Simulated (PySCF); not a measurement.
**CH7NPSi4 (doublet): density, localisation and related maps**

```xyz
14

N    -1.6489    1.2055   -3.1234
C    -1.6827    0.8092   -2.0469
Si   -1.6338    0.1596   -0.3008
Si   -0.2171   -1.7389   -0.1702
Si    1.3698   -0.4359    1.0849
P     3.3756   -0.2102    0.2740
Si   -0.1283    1.4479    1.0036
H    -3.0752    0.0908   -0.0151
H    -0.7915   -2.8969    0.5271
H     0.2420   -2.2955   -1.4464
H     1.5542   -0.9380    2.4580
H     2.9288    0.2278   -0.9641
H    -0.6631    1.8874    2.2990
H     0.3695    2.6868    0.3982
```

Geometry: GFN2-xTB.

These are results of UKS B3LYP, pcH-1 on C H N P Si, non-relativistic, mean-field spin-orbit, GIAO in PySCF, not measurements.

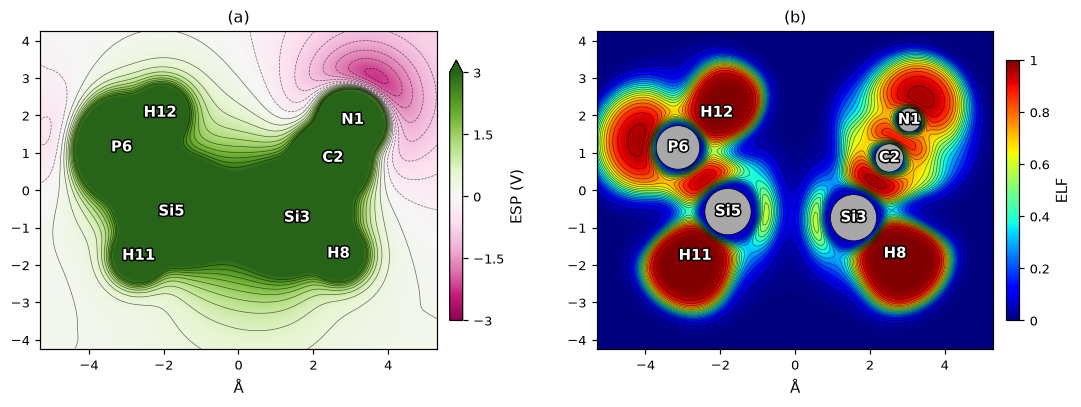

Figure 1. (a) electrostatic potential; (b) ELF on the plane of atoms Si5, P6 and H12. Grey discs cover the atomic cores in the ELF map.

**Interpret the plot.**

- The plane passes through N, C, Si, P and H nuclei.
- C–N (1.15 Å): the ELF peaks at about 0.90 between the atoms: a short, multiple covalent bond.
- C–Si (1.86 Å): the ELF peaks at about 0.95 between the atoms: localised, covalent bonding.
- Si–P (2.18 Å): the ELF peaks at about 0.95 between the atoms: localised, covalent bonding.
- P–H (1.39 Å): the ELF climbs to about 1 towards the hydrogen, as it does in any bond to H.
- Si–H (1.47 Å): the ELF climbs to about 1 towards the hydrogen.
- The ELF also peaks beside P6 and N1, away from the bonds: non-bonding electrons, paired or unpaired.
- In this plane, outside the dense part of the molecule, the potential is most negative (−2.2 V) near N1.

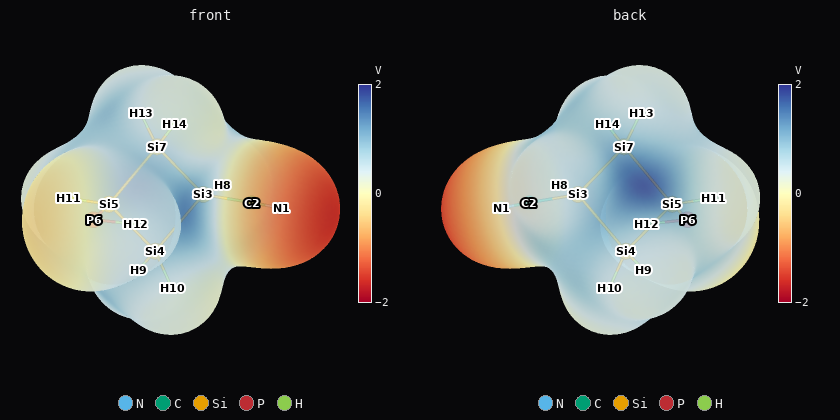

Figure 2. The electrostatic potential painted on the density surface at 0.001 e/bohr³, seen from the front and from behind; the colour scale runs from red (negative) to blue (positive).

**Where is the surface potential most negative and most positive?**

The most negative region (about −1.6 V, or −37 kcal/mol for a unit charge) lies over N1, the most positive (about +1.7 V, or +39 kcal/mol for a unit charge) over Si3, Si4, Si5 and Si7. N1 is a likely acceptor of a hydrogen bond.

Timing: the PySCF run behind this (14 atoms in its input) took 2.4 min of wall time on one thread of Arm Neoverse V1, with a peak memory of 1.1 GiB. The host was shared, so the time is rough.
